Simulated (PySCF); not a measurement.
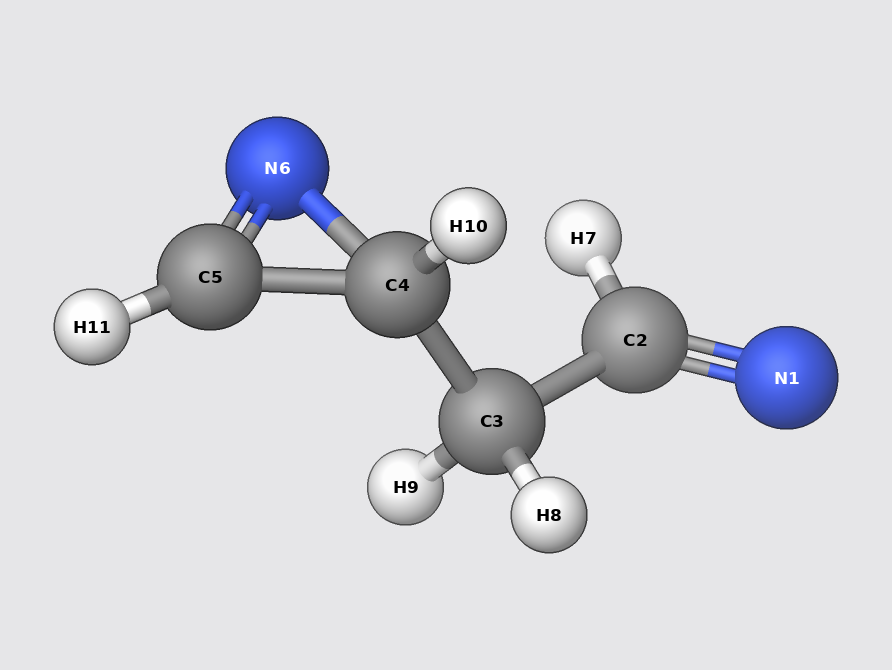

Charge 0, doublet. The geometry was computed by an optimisation with GFN2-xTB. No frequency run is at hand to confirm it as a minimum. Computed with UKS B3LYP, pcH-1 on C H N, non-relativistic (PySCF 2.14.0). Fermi-contact and spin-dipolar terms alone, no spin-orbit part.

Which nucleus has the largest dipolar (anisotropic) hyperfine coupling?

14N at N1: principal values −45.6, −35.9, 81.4 MHz.

List the isotropic and dipolar parts for the nuclei with the largest dipolar parts, one of each equivalent set.

```tsv
atom	isotope	a_iso (MHz)	dipolar part (MHz)
N1	14N	21.6	−45.6, −35.9, 81.4
C3	13C	100.1	−12.1, −11.4, 23.5
C2	13C	−69.2	−16.9, −0.3, 17.1
H8	1H	−9.6	−8.4, −1.5, 9.9
H7	1H	253.3	−5.7, −2.8, 8.5
H9	1H	−8.6	−5.6, −2.5, 8.1
H10	1H	−0.2	−1.7, −1.4, 3.1
C5	13C	2.9	−1.4, −0.6, 2.0
```

Cost: the PySCF run behind this (11 atoms in its input) took 23 s of wall time on one thread of Arm Neoverse V2, with a peak memory of 0.78 GiB. The host was shared, so the time is rough.
